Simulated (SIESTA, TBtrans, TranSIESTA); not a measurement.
# Transport through Bi chain with one bond drawn out by 1.4 Å, part 2 of 4

Aim: the current through Bi chain with one bond drawn out by 1.4 Å as the bias grows, with the potential solved under bias. The current runs along the third cell vector; the first and last atoms are layers of the leads.

SIESTA 5.4.2, TranSIESTA 5.4.2 and TBtrans 5.4.2; PBE, numerical atomic orbitals (SZP), PseudoDojo norm-conserving files converted to PSML; Green functions with half-infinite leads (the session's first sound run).

So far. Step 2 (Bulk run of the lead): SIESTA lists orbital radii in bohr. The longest on the lead's atoms, 7.03 bohr, is 3.72 Å, so two such orbitals overlap up to 7.43 Å; the nearest atoms of layers two apart are 11.60 Å apart. The projectors of the pseudopotentials let the Hamiltonian reach a little farther than the overlap. Step 3 (Self-consistent junction, 0 V, case first run): The open region is not held to a fixed charge; it ends 0.043 electron under neutrality, which can shift levels.

## 4. T(E) at 0 V, case first run

This step: PBE, numerical atomic orbitals (SZP), PseudoDojo norm-conserving files converted to PSML; open system by non-equilibrium Green functions (TBtrans 5.4.2).

With the Hamiltonian fixed, the transmission follows on an energy grid along the real axis; no further self-consistency is needed.

Contents of TBT.fdf:

```
TS.Voltage 0 eV
%block TBT.k
  1 0 0 0.0
  0 1 0 0.0
  0 0 1 0.0
%endblock TBT.k
%block TBT.Contour.line
  from -2.0125 eV to 2.0125 eV
  delta 0.025 eV
  method mid-rule
%endblock TBT.Contour.line
TBT.T.Bulk true
TBT.DOS.Gf true
TBT.T.Eig 3
TBT.Elecs.Eta 0.0001 eV
TBT.DOS.A true
TBT.Current.Orb true
%include DEV.fdf
```

The run is started by

```console
$ OMP_NUM_THREADS=1 mpirun -n 2 tbtrans TBT.fdf > main.tbt0.out
```

Output:

```text
[set-up: chosen lines alone; mixer, timer, moment and ruler lines and repeats of a warning are left out throughout]
                           *  WELCOME TO TBtrans  *
reinit: Reading from file TBT.fdf
reinit: System Label: DEV
tbt: Number of transport k-points = 1
tbt: Electronic temperature (reference)             =  300.0000 K
tbt: No applied bias
tbt:           >> Electrodes <<
tbt: >> Left
tbt:   Chemical shift                               =    0.000000 eV
tbt:   Electronic temperature                       =  300.000000 K
tbt:   Electrode self-energy imaginary Eta          =  0.1000E-03 eV
tbt: >> Right
tbt:   Chemical shift                               =    0.000000 eV
tbt:   Electronic temperature                       =  300.000000 K
tbt:   Electrode self-energy imaginary Eta          =  0.1000E-03 eV
ts:              >> TBtrans contour <<
 Left principal cell is perfect!
 Right principal cell is perfect!
Region (4): [A]-device
  [ 4 -- 7 ]
  [ 1 -- 3 ]
  [ 4 -- 5 ]
  [ 8 -- 10 ]
  [ 6 -- 7 ]
Region (3): [TRI] device region
tbt: [memory] sum of electrode and sparse: 427.523 kB
tbt: Estimated file size of DEV.TBT.nc: 1.585 MB
[...]
Currents (ensure entire Fermi function window):
Left -> Right, V [V] / I [A]:  0.00000     V /  0.00000     A
Left -> Right, V [V] / P [W]:  0.00000     V /  0.00000     W
```

The job ended after 1.4 s (2 MPI ranks of Arm Neoverse V2, shared host; peak memory 0.18 GiB).

This step gave:

- transmission at the Fermi level: 0.5495
- open channels of the lead: 2.999
- conductance: 0.5491 G₀
- thermopower: -2.105 μV/K

One spin. The transmission by energy, zero at the Fermi level:

```
energy (eV)  transmission
    -2.0000         0.169
    -1.7500         0.192
    -1.5000         0.216
    -1.2500         0.256
    -1.0000         0.304
    -0.7500         0.363
    -0.5000         0.432
    -0.2500         0.499
     0.0000         0.550
     0.2500         0.578
     0.5000         0.589
     0.6250         0.590
     0.7500         0.589
     1.0000         0.582
     1.2500         0.565
     1.5000         0.528
     1.7500         0.445
     2.0000         0.419
```

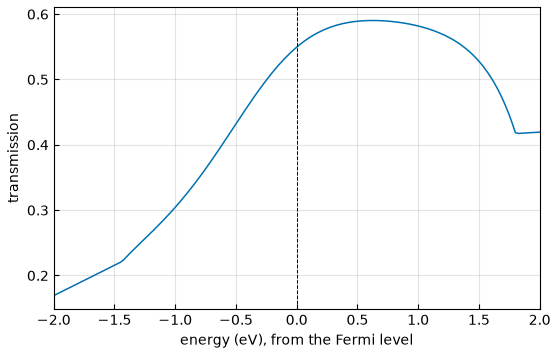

Transmission against energy.

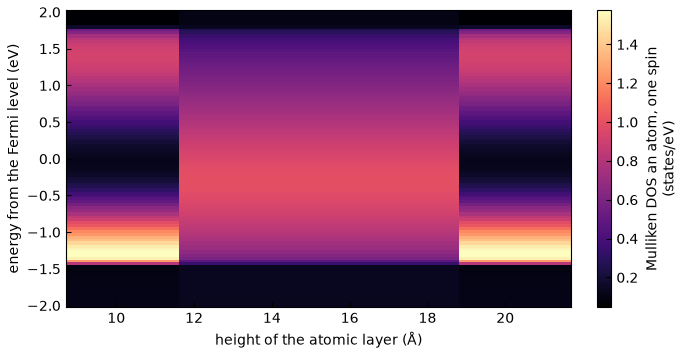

Mulliken DOS an atom, one spin over height of the atomic layer and energy from the Fermi level.

One spin. Table of open channels of the lead by energy, zero at the Fermi level:

```
energy (eV)  open channels of the lead
     -2.000                      1.000
     -1.500                      1.000
     -1.000                       3.00
     -0.500                       3.00
      0.000                       3.00
      0.500                       3.00
      1.000                       3.00
      1.500                       3.00
      2.000                      1.000
```

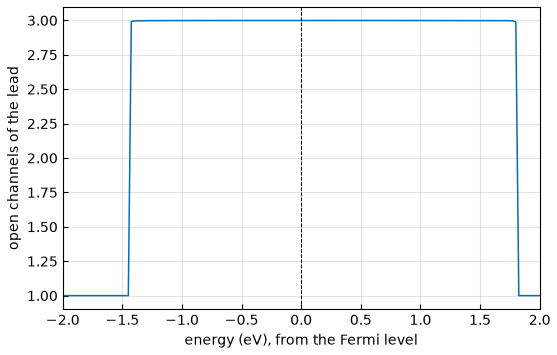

Open channels of the lead against energy.

One spin; device region. The density of states, device by energy, zero at the Fermi level; read off at these points:

```csv
energy (eV),"density of states, device (states/eV)"
-2.00,0.494
-1.75,0.482
-1.50,0.469
-1.25,4.52
-1.00,4.02
-0.75,3.34
-0.50,2.75
-0.25,2.33
0.00,2.15
0.25,2.19
0.50,2.35
0.75,2.57
1.00,2.77
1.25,2.87
1.50,2.71
1.75,1.61
2.00,0.294
```

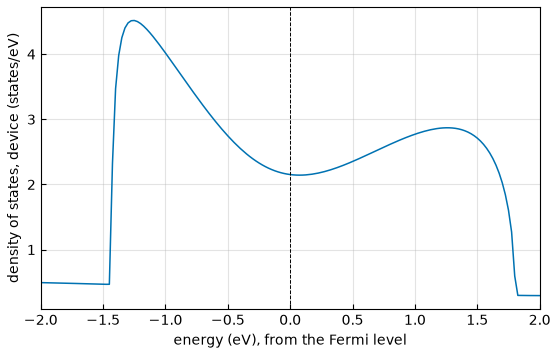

Density of states, device, plotted against energy.

Eigenchannel transmission against energy, zero at the Fermi level:

```
energy (eV)  channel 1  channel 2 = channel 3
    -2.0000      0.169                1.7e-14
    -1.7500      0.192                3.0e-13
    -1.5000      0.216                6.0e-11
    -1.2500      0.239                0.00870
    -1.0000      0.262                 0.0213
    -0.7500      0.284                 0.0396
    -0.5000      0.305                 0.0634
    -0.2500      0.325                 0.0869
     0.0000      0.343                  0.103
     0.2500      0.360                  0.109
     0.5000      0.374                  0.107
     0.7500      0.387                  0.101
     1.0000      0.397                 0.0924
     1.2500      0.405                 0.0796
     1.5000      0.412                 0.0581
     1.7500      0.416                 0.0145
     2.0000      0.419                9.6e-11
```

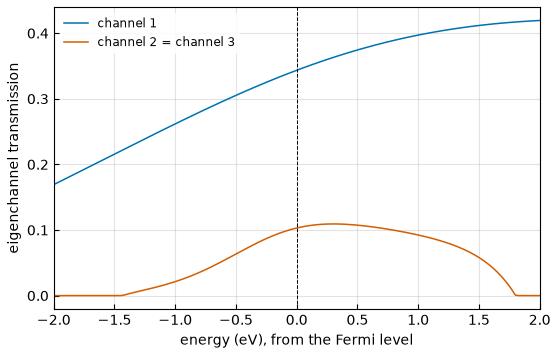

Eigenchannel transmission, plotted against energy.

The conductance is 0.549 G0. The largest eigenchannels at the Fermi level pass 0.34, 0.10 and 0.10. By hand: With G0 = 2e²/h = 77.48 µS, G = 0.549 × 77.48 µS = 42.5 µS, a resistance of 23.5 kΩ. Mott's formula S = −(π²k²T/3e) d ln T/dE has the factor 7.33 µV/K × eV at 300 K; T(−0.05 eV) = 0.5412 and T(+0.05 eV) = 0.5569 give a slope of 0.287 per eV and S ≈ -2.10 µV/K, against -2.11 from the full integral. The shot noise follows from the channels: F = ΣT(1 − T)/ΣT = 0.410 / 0.550 = 0.75.

## 5. The open system under bias, bias -0.3 V

This step: PBE, numerical atomic orbitals (SZP), PseudoDojo norm-conserving files converted to PSML; open system by non-equilibrium Green functions (TranSIESTA 5.4.2).

The lower lead's level is set to -0.15 eV and the upper one's to +0.15 eV. The run starts from the density of the voltage before, since a large jump in bias often fails to converge.

Contents of DEV.fdf:

```
SystemLabel DEV
NumberOfAtoms 10
NumberOfSpecies 1
%block ChemicalSpeciesLabel
  1 83 Bi
%endblock ChemicalSpeciesLabel
LatticeConstant 1.0 Ang
%block LatticeVectors
  9.000000 0.000000 0.000000
  0.000000 9.000000 0.000000
  0.000000 0.000000 30.400000
%endblock LatticeVectors
AtomicCoordinatesFormat Ang
%block AtomicCoordinatesAndAtomicSpecies
  4.500000 4.500000 1.450000 1
  4.500000 4.500000 4.350000 1
  4.500000 4.500000 7.250000 1
  4.500000 4.500000 10.150000 1
  4.500000 4.500000 13.050000 1
  4.500000 4.500000 17.350000 1
  4.500000 4.500000 20.250000 1
  4.500000 4.500000 23.150000 1
  4.500000 4.500000 26.050000 1
  4.500000 4.500000 28.950000 1
%endblock AtomicCoordinatesAndAtomicSpecies
XC.Functional GGA
XC.Authors PBE
PAO.BasisSize SZP
PAO.EnergyShift 0.01 Ry
PAO.SplitNorm 0.15
Mesh.Cutoff 250 Ry
ElectronicTemperature 300 K
Spin non-polarized
MaxSCFIterations 120
SCF.MustConverge true
SCF.DM.Tolerance 0.002
SCF.H.Tolerance 0.03 eV
TS.SCF.DM.Tolerance 0.0001
TS.SCF.H.Tolerance 3.675e-04 Ry
SCF.Mixer.Method Pulay
SCF.Mixer.Weight 0.1
SCF.Mixer.History 4
WriteMullikenPop 1
%block kgrid.MonkhorstPack
  1 0 0 0.0
  0 1 0 0.0
  0 0 5 0.0
%endblock kgrid.MonkhorstPack
%block TS.Elecs
  Left
  Right
%endblock TS.Elecs
%block TS.Elec.Left
  HS ELEC.TSHS
  DM-init bulk
  chemical-potential Left
  semi-inf-direction -A3
  electrode-position 1
  bulk true
  Eta 0.0001 eV
  Out-of-core true
  tbt.Out-of-core false
%endblock TS.Elec.Left
%block TS.Elec.Right
  HS ELEC.TSHS
  DM-init bulk
  chemical-potential Right
  semi-inf-direction +A3
  electrode-position end -1
  bulk true
  Eta 0.0001 eV
  Out-of-core true
  tbt.Out-of-core false
%endblock TS.Elec.Right
%block TS.ChemPots
  Left
  Right
%endblock TS.ChemPots
%block TS.ChemPot.Left
  mu V/2
  contour.eq
    begin
      C-Left
      T-Left
    end
%endblock TS.ChemPot.Left
%block TS.Contour.C-Left
  part circle
  from -50.0 eV + V/2 to -10 kT + V/2
  points 25
  method g-legendre
%endblock TS.Contour.C-Left
%block TS.Contour.T-Left
  part tail
  from prev to inf
  points 10
  method g-fermi
%endblock TS.Contour.T-Left
%block TS.ChemPot.Right
  mu -V/2
  contour.eq
    begin
      C-Right
      T-Right
    end
%endblock TS.ChemPot.Right
%block TS.Contour.C-Right
  part circle
  from -50.0 eV - V/2 to -10 kT - V/2
  points 25
  method g-legendre
%endblock TS.Contour.C-Right
%block TS.Contour.T-Right
  part tail
  from prev to inf
  points 10
  method g-fermi
%endblock TS.Contour.T-Right
TS.Elecs.Neglect.Principal true
TS.Contours.Eq.Pole 2.5 eV
%block TS.Contours.nEq
  neq
%endblock TS.Contours.nEq
%block TS.Contour.nEq.neq
  part line
  from -|V|/2 - 5 kT to |V|/2 + 5 kT
  delta 0.02 eV
  method mid-rule
%endblock TS.Contour.nEq.neq
SaveElectrostaticPotential true
DM.UseSaveDM true
SolutionMethod transiesta
TS.Voltage -0.3 eV
TS.SCF.dQ.Converge false
TS.Contours.nEq.Eta 0.005 eV
```

The run is started by

```console
$ OMP_NUM_THREADS=1 mpirun -n 2 siesta DEV.fdf > main.scf-0.3.out
```

Output:

```text
[set-up: chosen lines alone; mixer, timer, moment and ruler lines and repeats of a warning are left out throughout]
                           *  WELCOME TO SIESTA  *
reinit: Reading from file DEV.fdf
reinit: System Label: DEV
Semicore shell(s) with 10 electrons included in the valence for Bi
# WARNING: This information might be incomplete!
siesta: System type = chain
initatomlists: Number of atoms, orbitals, and projectors:     10   140   180
redata: Spin configuration                          = none
redata: Mesh Cutoff                                 =   250.0000 Ry
redata: Max. number of SCF Iter                     =      120
Total number of electrons:   150.000000
siesta: k-grid: Number of k-points = 3
ts: Voltage                                         =   -0.3000 Volts
ts: Electronic temperature                          =  300.000000 K
ts: Solution method                                 =    BTD
ts:           >> Electrodes <<
ts: >> Left
ts:   Semi-infinite direction for electrode         = negative wrt. E3
ts:   Chemical shift                                =   -0.150000 eV
ts:   Electronic temperature                        =  300.000000 K
ts:   Bulk H, S in electrode region                 =    T
ts: >> Right
ts:   Semi-infinite direction for electrode         = positive wrt. E3
ts:   Chemical shift                                =    0.150000 eV
ts:   Electronic temperature                        =  300.000000 K
ts:   Bulk H, S in electrode region                 =    T
ts:            >> Residual contour <<
ts:    Number of poles                              =   16
ts:    Number of poles                              =   16
ts:          >> Equilibrium contour <<
ts:         >> non-Equilibrium contour <<
 Left principal cell is perfect!
 Right principal cell is perfect!
Attempting to read DM, EDM from TSDE file... Succeeded...
                     *  WELCOME TO TRANSIESTA  *
InitMesh: MESH = 90 x 90 x 300 = 2430000
InitMesh: Mesh cutoff (required, used) =   250.000   269.152 Ry
[...]
transiesta: Charge distribution, target =    150.00000
Total charge                  [Q]  :    149.95672
Device                        [D]  :     59.24260
Left                          [E1] :    44.19563
Left                 / device [C1] :     0.75924
Right                         [E2] :    44.19563
Right                / device [C2] :     0.75924
Other                         [O]  :      0.80437
Excess charge                [dQ]  : -4.32794E-02
ts-q:         D        E1        C1        E2        C2         dQ
ts-q:    59.262    44.196     0.739    44.196     0.787 -0.160E-01
[...]
iscf     Eharris(eV)        E_KS(eV)     FreeEng(eV)     dDmax    Ef(eV) dHmax(eV)
ts-scf:    1   -26187.461944   -26187.981728   -26187.981728  0.096976 -4.184085  1.928311
ts-q:    59.200    44.196     0.759    44.196     0.755 -0.911E-01
ts-scf:    2   -26187.453932   -26187.937673   -26187.937673  0.112511 -4.184085  0.837375
ts-q:    59.288    44.196     0.755    44.196     0.765  0.360E-02
ts-scf:    3   -26188.760528   -26188.370336   -26188.370336  0.035056 -4.184085  0.454075
ts-q:    59.238    44.196     0.754    44.196     0.763 -0.496E-01
ts-scf:    4   -26187.903950   -26188.144781   -26188.144781  0.011812 -4.184085  0.058843
ts-q:    59.242    44.196     0.754    44.196     0.763 -0.449E-01
ts-scf:    5   -26188.190674   -26188.167420   -26188.167420  0.000874 -4.184085  0.022418
ts-q:    59.245    44.196     0.755    44.196     0.763 -0.413E-01
ts-scf:    6   -26188.203438   -26188.185172   -26188.185172  0.000929 -4.184085  0.018168
ts-q:    59.244    44.196     0.756    44.196     0.762 -0.426E-01
ts-scf:    7   -26188.175076   -26188.180205   -26188.180205  0.000421 -4.184085  0.006256
ts-q:    59.243    44.196     0.756    44.196     0.762 -0.429E-01
ts-scf:    8   -26188.176738   -26188.178498   -26188.178498  0.000090 -4.184085  0.003075
SCF Convergence by DM+H criterion
max |DM_out - DM_in|         :     0.0000901071
max |H_out - H_in|      (eV) :     0.0030753452
     Q(TS) - Q(dev)          :    -0.0429436408
SCF cycle converged after 8 iterations
[...]
siesta: E_KS(eV) =           -22300.3163
[...]
Max    1.458478    constrained
[...]
Max    1.458478    constrained
[...]
transiesta: Charge distribution, target =    150.00000
Total charge                  [Q]  :    149.95706
Device                        [D]  :     59.24340
Left                          [E1] :    44.19563
Left                 / device [C1] :     0.75561
Right                         [E2] :    44.19563
Right                / device [C2] :     0.76241
Other                         [O]  :      0.80437
Excess charge                [dQ]  : -4.29436E-02
[...]
siesta: Final energy (eV):
siesta:  Band Struct. =   -3128.386786
siesta:       Kinetic =   10630.699438
siesta:       Hartree =   13606.293287
siesta:         Edftu =       0.000000
siesta:       Eso     =       0.000000
siesta:    Ext. field =       0.000000
siesta:         Exch. =   -5519.286633
siesta:         Corr. =    -360.543346
siesta:     Bulk bias =       0.000000
siesta:   Exch.-corr. =   -5879.829978
siesta:  Ion-electron =  -37584.988838
siesta:       Ion-ion =   -3072.490184
siesta:       Ekinion =       0.000000
siesta: D3 dispersion =       0.000000
siesta:         Total =  -22300.316276
ts:         E-dN  =       0.284790
ts:     Band Stru =   -1250.144353
ts:       Kinetic =    4256.516244
ts:      Ion-elec =  -35098.667866
ts:         Total =  -26188.178498
siesta:         Fermi =      -4.184085
siesta: Atomic forces (eV/Ang):
siesta:      1    0.000000   -0.000000    0.117144
siesta:      2    0.000000    0.000000    0.082022
siesta:      3   -0.000000   -0.000000   -0.554888
siesta:      4   -0.000000    0.000000    1.458478
siesta:      5    0.000000    0.000000   -0.485420
siesta:      6   -0.000000    0.000000    0.494978
siesta:      7    0.000000   -0.000000   -1.359410
siesta:      8    0.000000   -0.000000    0.263729
siesta:      9   -0.000000    0.000000   -0.077303
siesta:     10   -0.000000   -0.000000    0.103531
siesta: ----------------------------------------
siesta:    Tot   -0.000000    0.000000    0.042860
[...]
WARNING: BASIS_ENTHALPY and BASIS_HARRIS_ENTHALPY files are deprecated. They will be removed in future releases.
[...]
Mulliken Atomic Populations:
Atom #   charge [q] valence [e]  Species
     1     0.000000   15.000000  Bi
     2    -0.000290   15.000290  Bi
     3     0.024670   14.975330  Bi
     4    -0.018316   15.018316  Bi
     5     0.036376   14.963624  Bi
     6     0.003828   14.996172  Bi
     7    -0.024301   15.024301  Bi
     8     0.021252   14.978748  Bi
     9    -0.000276   15.000276  Bi
    10    -0.000000   15.000000  Bi
--------------------
 Total     0.042944
[...]
dhscf: Vacuum level (max, mean) =    0.190807   -0.052108 eV
[...]
Job completed
Job completed
```

Run time: 12 s. Hardware: 2 MPI ranks; peak memory 0.64 GiB.

Numbers from this step:

```yaml
excess_charge_of_the_open_region: -0.0429 e
```

Electrostatic, mean over the points within 1.5 Å of the atoms' projections. Table of potential energy less that at 0 V, bias -0.3 V by z:

```
z (Å)  potential energy less that at 0 V, bias -0.3 V (eV)
    0                                               -0.150
    2                                               -0.146
    4                                               -0.142
    6                                               -0.142
    8                                               -0.149
   10                                               -0.121
   12                                               -0.133
   14                                               -0.126
   16                                               0.0865
   18                                                0.148
   20                                                0.115
   22                                                0.141
   24                                                0.143
   26                                                0.142
   28                                                0.146
   30                                                0.150
```

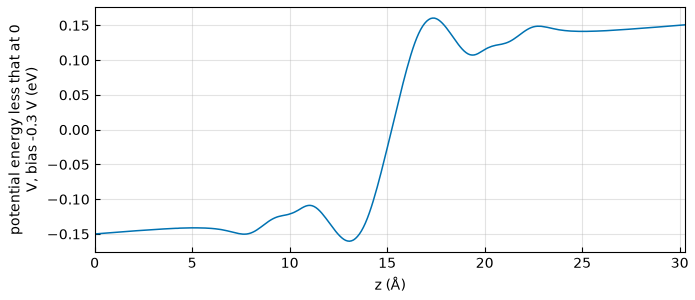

Potential energy less that at 0 V, bias -0.3 V, plotted against z.

The open region is not held to a fixed charge; it ends 0.043 electron under neutrality, which can shift levels.

## 6. Transmission and current under bias, bias -0.3 V

This step: PBE, numerical atomic orbitals (SZP), PseudoDojo norm-conserving files converted to PSML; open system by non-equilibrium Green functions (TBtrans 5.4.2).

The transmission is formed anew from the Hamiltonian under bias, and the current is its integral weighted by the difference of the leads' Fermi functions.

Edit TBT.fdf of step 4 so:

```diff
@@ -1,2 +1,2 @@
-TS.Voltage 0 eV
+TS.Voltage -0.3 eV
 %block TBT.k
```

The run is started by

```console
$ OMP_NUM_THREADS=1 mpirun -n 2 tbtrans TBT.fdf > main.tbt-0.3.out
```

Output:

```text
[set-up: chosen lines alone; mixer, timer, moment and ruler lines and repeats of a warning are left out throughout]
                           *  WELCOME TO TBtrans  *
reinit: Reading from file TBT.fdf
reinit: System Label: DEV
tbt: Number of transport k-points = 1
tbt: Electronic temperature (reference)             =  300.0000 K
tbt: Voltage                                        =   -0.3000 Volts
tbt:           >> Electrodes <<
tbt: >> Left
tbt:   Chemical shift                               =   -0.150000 eV
tbt:   Electronic temperature                       =  300.000000 K
tbt:   Electrode self-energy imaginary Eta          =  0.1000E-03 eV
tbt: >> Right
tbt:   Chemical shift                               =    0.150000 eV
tbt:   Electronic temperature                       =  300.000000 K
tbt:   Electrode self-energy imaginary Eta          =  0.1000E-03 eV
ts:              >> TBtrans contour <<
 Left principal cell is perfect!
 Right principal cell is perfect!
Region (4): [A]-device
  [ 4 -- 7 ]
  [ 1 -- 3 ]
  [ 4 -- 5 ]
  [ 8 -- 10 ]
  [ 6 -- 7 ]
Region (3): [TRI] device region
tbt: [memory] sum of electrode and sparse: 427.523 kB
tbt: Estimated file size of DEV.TBT.nc: 1.585 MB
[...]
Currents (ensure entire Fermi function window):
Left -> Right, V [V] / I [A]: -.300000     V / -.630073E-05 A
Left -> Right, V [V] / P [W]: -.300000     V / -.963689E-06 W
```

It took 1.4 s on 2 MPI ranks; peak memory 0.19 GiB.

This step gave:

- transmission at the Fermi level: 0.5437
- current: -1.26e-5 A, both spins

One spin; bias -0.3 V. Table of transmission by energy, zero at the mean Fermi level:

| energy (eV) | transmission |
| --- | --- |
| -2.000 | 0.169 |
| -1.500 | 0.216 |
| -1.000 | 0.305 |
| -0.500 | 0.428 |
| 0.000 | 0.544 |
| 0.500 | 0.589 |
| 0.675 | 0.591 |
| 1.000 | 0.584 |
| 1.500 | 0.519 |
| 2.000 | 0.419 |

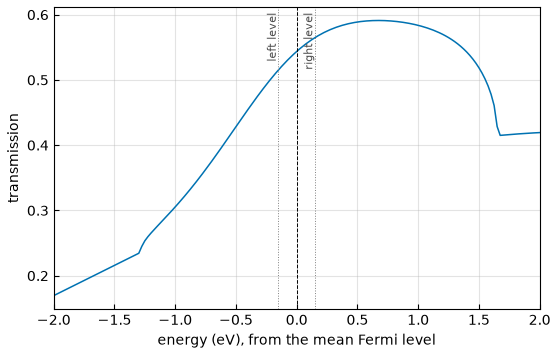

Transmission against energy.

The current is -12.6 μA for both spins, so I/V is 0.542 G0. TBtrans prints one spin, half of that. By hand: Landauer's sum over the window from -0.15 to 0.15 eV: T at five even points is 0.515, 0.530, 0.544, 0.555, 0.565, Simpson's rule gives a mean of 0.542, and I ≈ 77.48 µS × 0.542 × -0.3 V = -12.6 μA, with sharp Fermi edges.

(Continued in part 3 of 4.)

[Logs are printed without paths, hosts, clocks, repeated set-up lines and the standing remarks that a program may print on its own settings, such as how far it seeks lower states.]

[Hosts, paths, dates, database ids (printed as entryN), source tags and the programs' standing remarks are cut or masked in the printed files.]

[The hand estimate by Mott's formula is printed only where it lies within 25 % of the full integral.]
